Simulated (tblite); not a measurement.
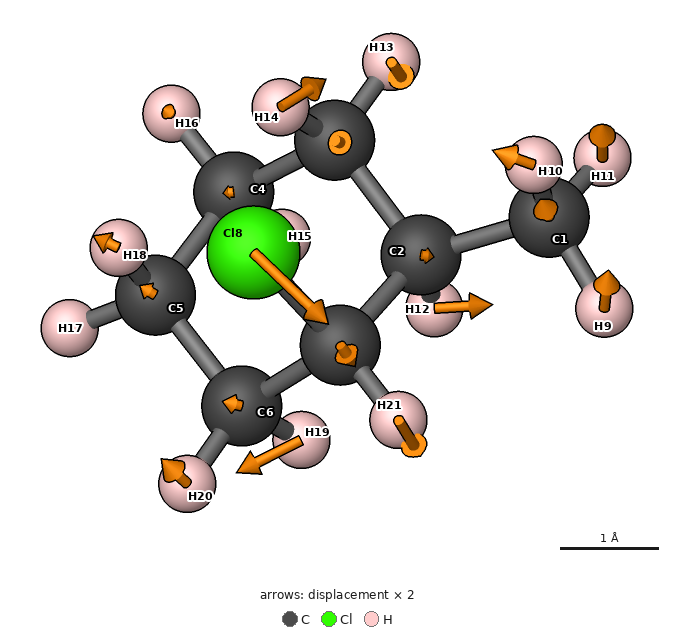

This is a relaxation of C7H13Cl. The starting structure is drawn; orange arrows show the displacements, magnified 2 times. The two geometries are superimposed by the best rigid fit.

Style: ball-and-stick. Shown at a tilt.

Level of theory: GFN2-xTB geometry optimisation, gas phase (tblite 0.8.0). 

Q: Atoms of which element are displaced furthest, and by how much?

A: Chlorine: up to 0.58 Å, against 0.40 Å for hydrogen.

Q: Describe the change and its energy.

A: After 53 geometry steps the energy has fallen by 80.9 kJ/mol. The Cl atom moves most after the best rigid fit: 0.58 Å. By element the largest moves are Cl 0.58 Å, H 0.40 Å, C 0.19 Å. Near-neighbour distances that change, for instance: C–H 1.120 → 1.088 Å, C–C 1.505 → 1.529 Å, C–C 1.540 → 1.526 Å, C–H 1.107 → 1.098 Å. Among the angles between lasting bonds that change: C–C–C 104.5° → 111.6°, C–C–C 104.8° → 110.8°, C–C–C 105.6° → 111.4°. Among other motions, torsion angles change about C–C by about 20°.

The GFN2-xTB geometry optimisation behind this (21 atoms in its input) took 0.43 s of wall time on one thread of Arm Neoverse V1, with a peak memory of 0.18 GiB. The host was shared with other jobs, which can slow a run.
